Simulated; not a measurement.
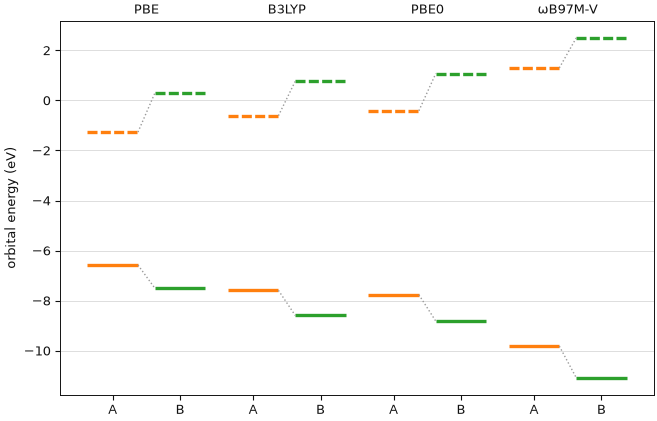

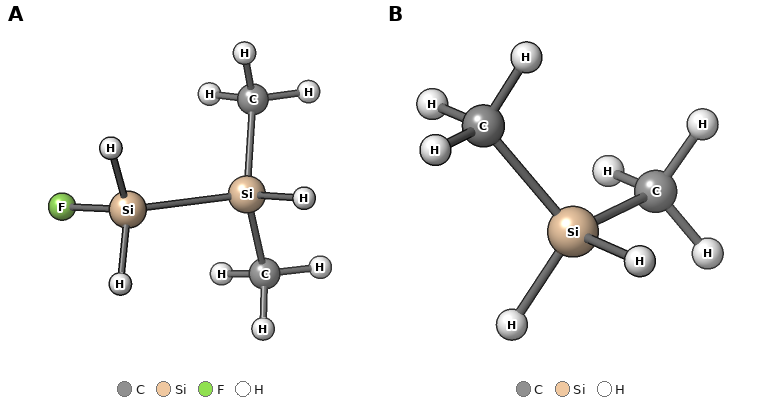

One change: A, C₂H₉FSi₂ (SMILES C[SiH](C)[SiH2]F), becomes B, C₂H₈Si (SMILES C[SiH2]C). SiH₂F (bound through Si) on Si is replaced by H. HOMO (solid) and LUMO (dashed) computed in def2-TZVPP at PBE0-D4/def2-TZVP geometries, both minima by their frequencies, gas phase. Empty levels above zero depend strongly on the basis.

**What does the change do to HOMO and LUMO?**

PBE: the HOMO falls by 0.93 eV, the LUMO rises by 1.56 eV, and the separation goes from 5.31 to 7.79 eV. B3LYP: the HOMO falls by 1.00 eV, the LUMO rises by 1.38 eV, and the separation goes from 6.98 to 9.36 eV. PBE0: the HOMO falls by 1.05 eV, the LUMO rises by 1.49 eV, and the separation goes from 7.35 to 9.89 eV. ωB97M-V: the HOMO falls by 1.26 eV, the LUMO rises by 1.20 eV, and the separation goes from 11.12 to 13.57 eV.

**Do the functionals agree on the effect?**

They agree on the direction for both levels; the HOMO shift lies between −1.26 and −0.93 eV and the LUMO shift between 1.20 and 1.56 eV, while the separations themselves differ by up to 5.8 eV between functionals.

Known limits of this run: one conformer of each flexible molecule.
